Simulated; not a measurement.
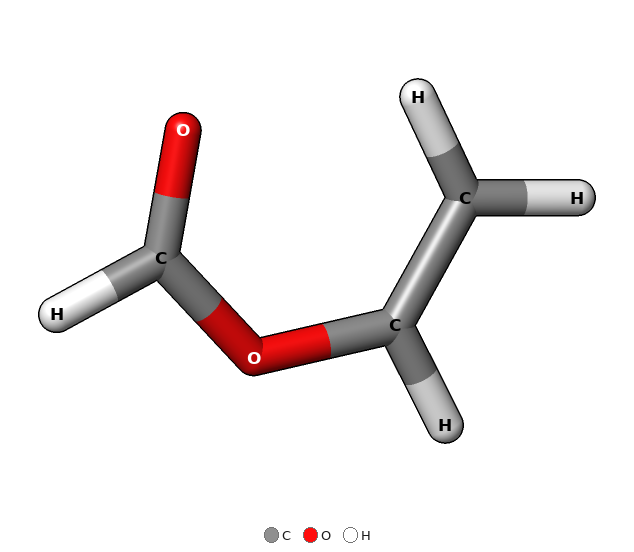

Starting geometry of the run.

Input:

```yaml
crystal:
  periodic: [false, false, false]
  atoms:
    - {symbol: C, position_ang: [0.495476, -0.606155, -1.163184]}
    - {symbol: C, position_ang: [0.590470, -0.734402, 0.150223]}
    - {symbol: O, position_ang: [-0.006827, 0.005459, 1.146786]}
    - {symbol: C, position_ang: [-0.829095, 1.040370, 0.912171]}
    - {symbol: O, position_ang: [-1.164747, 1.472715, -0.146240]}
    - {symbol: H, position_ang: [-0.101973, 0.144980, -1.652594]}
    - {symbol: H, position_ang: [1.059138, -1.307154, -1.765638]}
    - {symbol: H, position_ang: [1.198955, -1.499150, 0.616321]}
    - {symbol: H, position_ang: [-1.152798, 1.436938, 1.885054]}
basis:
  gaussian: {orbitals: def2-SVP}
hamiltonian: {xc: {name: BLYP}}
md: {timestep: 2 fs, n_steps: 20, ensemble: nvt_langevin, temperature: 300, initial_velocities: maxwell_boltzmann, friction: 0.01, seed: 989}
```

Command:

```sh
dft run in.yaml --threads 2 --pin off --events-out ev --progress --plain --max-ram 4352MiB
```

Output (its end):

```
mean field -7261.86682783 eV, -266.8686836528 hartree, gradient 2.1e-5 eV, S^2 0.000000; 1 other end points of the search recorded, 0 dependent functions left out
the calculation of the forces begins
reference -7261.86709380 eV, -266.8686934269 hartree; 19, 19 occupied and 71, 71 virtual orbitals, 992 factors
md step    20: t =    40.00 fs  T =   121.6 K  F+E_penalty+E_count = -7261.86682783 eV  E_kin = 0.141481 eV  (30 SCF iters)
Total energy: -7261.86709380 eV, -266.8686934269 hartree
Atom 0 at     0.318113    -0.626128    -1.259554 Å, force    -0.244587    -0.184948    -1.583139 eV/Å
Atom 1 at     0.574125    -0.786395     0.019484 Å, force    -0.962998     1.315224     1.133988 eV/Å
Atom 2 at    -0.033106    -0.099343     1.083716 Å, force     0.381858    -0.567103     0.245413 eV/Å
Atom 3 at    -0.841649     0.984848     0.966343 Å, force     0.026785     0.082050     0.045889 eV/Å
Atom 4 at    -1.243439     1.532047    -0.026502 Å, force    -0.096793     0.056368    -0.736787 eV/Å
Atom 5 at    -0.435126    -0.036735    -1.766498 Å, force    -0.374741     0.547264     0.305371 eV/Å
Atom 6 at     0.907051    -1.220586    -1.932551 Å, force     0.625839    -0.650053    -0.586346 eV/Å
Atom 7 at     1.325573    -1.440674     0.401691 Å, force     0.781324    -0.707433     0.474291 eV/Å
Atom 8 at    -1.075164     1.326025     1.983791 Å, force    -0.136687     0.108631     0.701321 eV/Å
Dipole moment:     0.202304    -0.253161     0.117588 e Å
```

The run converged.

Timing: the run behind this (9 atoms in its input) took 29 s on 2 threads of Arm Neoverse V1. The host was shared, so the time is rough. The program was a development build.
